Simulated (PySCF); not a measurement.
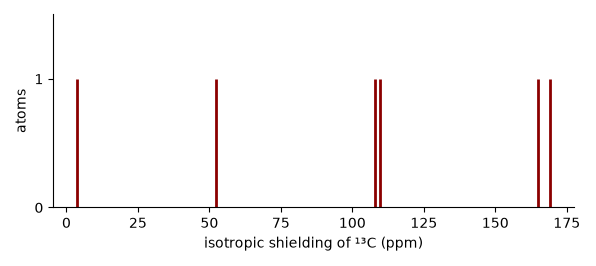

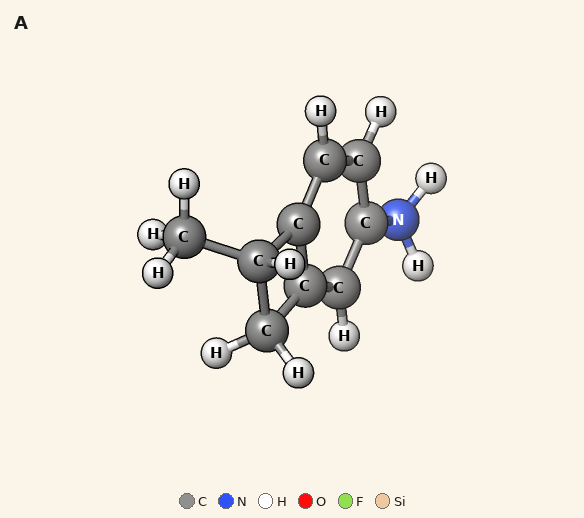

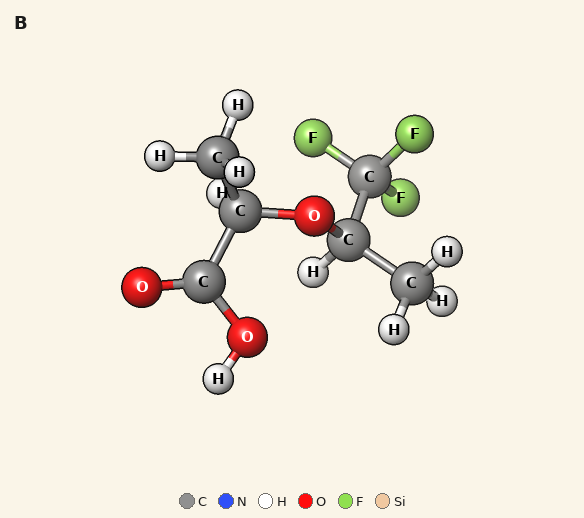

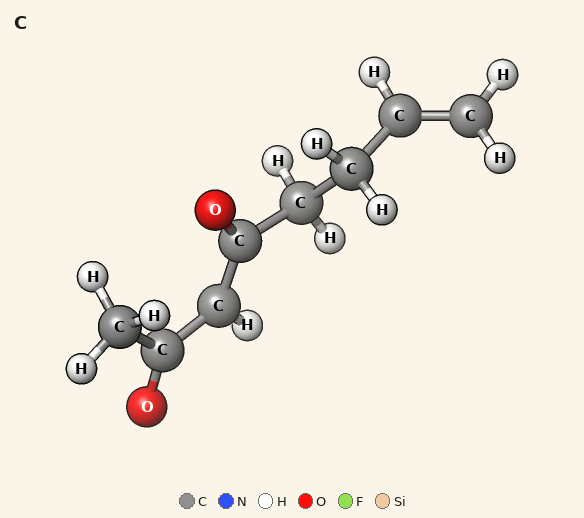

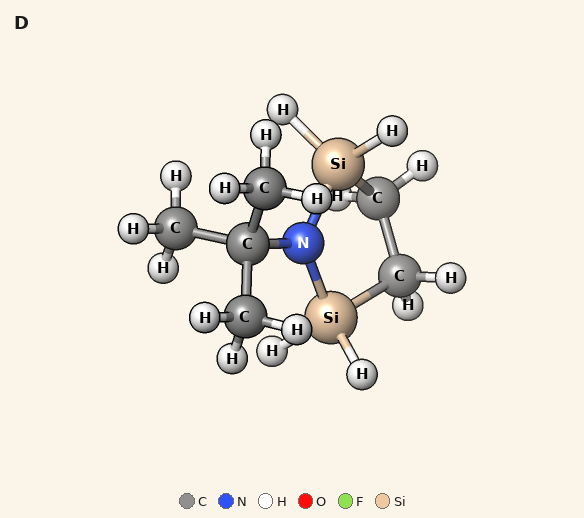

The sticks are computed shieldings of one of the molecules, for one fixed geometry (PBE0-D3(BJ)/def2-SVP) with near-equal lines merged to their mean. Low shielding means a high chemical shift. Method: GIAO PBE0/pcSseg-1 NMR shielding, non-relativistic, IEF-PCM methanol (PySCF 2.14.0).

Which molecule gives this pattern?

B, `C[C@@H](O[C@H](C)C(F)(F)F)C(=O)O`. Its 6 C atoms give lines at 3.6, 52.4, 107.9, 109.7, 164.8, 169.1 ppm.

Timing: 4 timed runs behind this (PBE0/pcSseg-1 NMR shielding; inputs of 21 to 26 atoms) took 34 to 65 s of wall time each, on one thread (processor not recorded).
